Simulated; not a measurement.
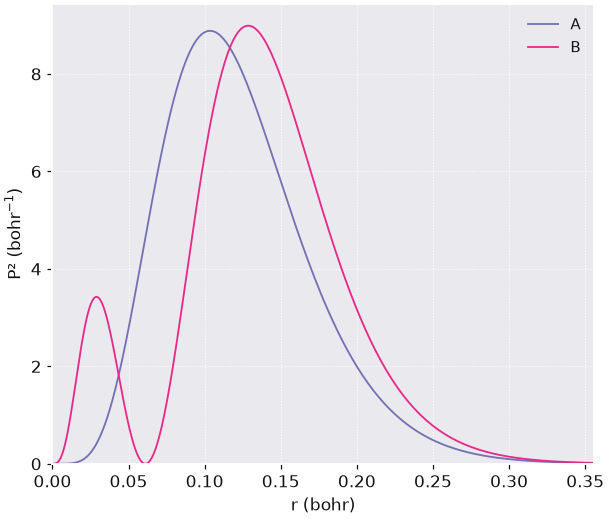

System: the americium ion Am⁷⁵⁺, configuration [Ar] 3d2 (high spin). Method: scalar-relativistic Kohn-Sham, PBE, spin-polarised, spherical densities, finite nucleus; computed with the in-house radial solver.

```
Z 95
configuration [Ar] 3d2 4s0 4p0 4d0
relativity scalar-relativistic
functional pbe,pbe
spin polarised
nucleus finite rms 5.9048 fm
c 137.035999084
```

The plot shows the radial probability densities P² of 3d up and 3p up.

> Which curve belongs to which orbital?

A is 3d up; B is 3p up. 3d up: outer maximum at 0.104 bohr, ⟨r⟩ = 0.123 bohr, 0 nodes, eigenvalue −9549 eV; 3p up: outer maximum at 0.129 bohr, ⟨r⟩ = 0.137 bohr, 1 node, eigenvalue −10.38 keV.

Run time: the run behind this took 0.12 s (wall time) on one thread (processor not recorded).
